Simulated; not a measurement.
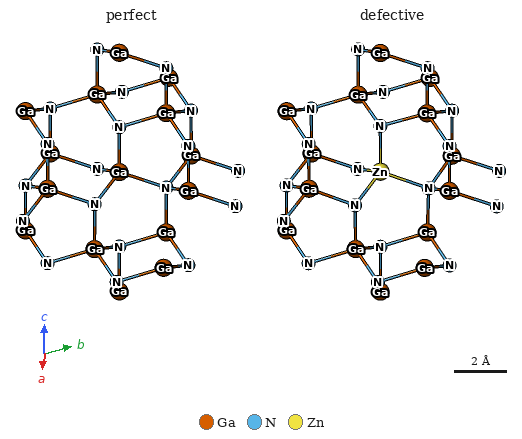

Left: perfect GaN. Right: the same region with one point defect, after relaxing the atoms in a supercell of 192 sites. The picture is a ball-and-stick view of the atoms within 5.4 Å of one point, in a slice 5.0 Å thick across the line of sight, seen from a free direction.

Method: DFT, PBEsol, PAW, plane waves. (plane-wave cutoff 420 eV; k-point mesh 1 × 1 × 1; mesh shifted by (0.25, 0.25, 0.25); collinear spin) Fermi-Dirac smearing of 0.01 eV. The axes drawn are those of the host's conventional cell.

**What kind of defect was made?**

A gallium atom is replaced by zinc.

The charge state of the cell is 0.

**How does the lattice respond?**

In the host the Ga atom has 4 N at 1.95 Å; the Zn atom ends with 4 N at 2.00 to 2.02 Å. Of the host's atoms, a nitrogen atom moves furthest from its site, by 0.06 Å. The cell's net moment is 0.94 μB.

Time and hardware: the run behind this (192 atoms in its input, 3 SCF iterations) took 44 s of wall time on one NVIDIA GB300 GPU, with 8 threads of Arm Neoverse V2. The machine was shared, so the time is rough. The program was a development build.
